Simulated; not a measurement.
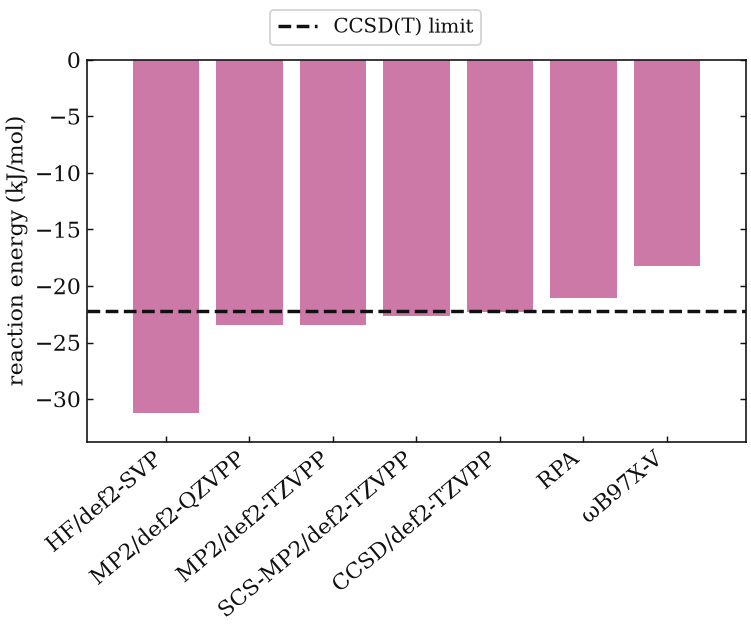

Electronic reaction energy of C₂H₈AlB (B[CH2][AlH][CH3]) + SiH₂SO (O[Si]S) [singlet] → CH₆AlBO (B[CH2][AlH][OH]) + CH₄SSi (C[Si]S) [singlet] (SMILES in brackets) at several levels (functionals in def2-TZVPP unless a basis is named), isolated molecules at PBE0-D4 triple-zeta geometries, minima by their frequencies, no zero-point or thermal terms. The line is frozen-core CCSD(T) at the basis limit (MP2 extrapolated from triple and quadruple zeta, plus CCSD(T) less MP2 in a smaller set). RPA holds a correlation term that converges slowly with the basis, so part of the distance to the limit is basis error. The distance of HF/def2-SVP, MP2/def2-QZVPP, MP2/def2-TZVPP, SCS-MP2/def2-TZVPP and CCSD/def2-TZVPP to the limit includes basis error.

What range do the values span, the line included?

From −31.3 kJ/mol (HF/def2-SVP) to −18.3 kJ/mol (ωB97X-V).

Which level comes closest to the line (CCSD(T) limit), and which misses most?

Closest CCSD/def2-TZVPP (−22.3 kJ/mol), against −22.2 kJ/mol; farthest HF/def2-SVP (−31.3 kJ/mol).

Caveats: one conformer of each flexible molecule.
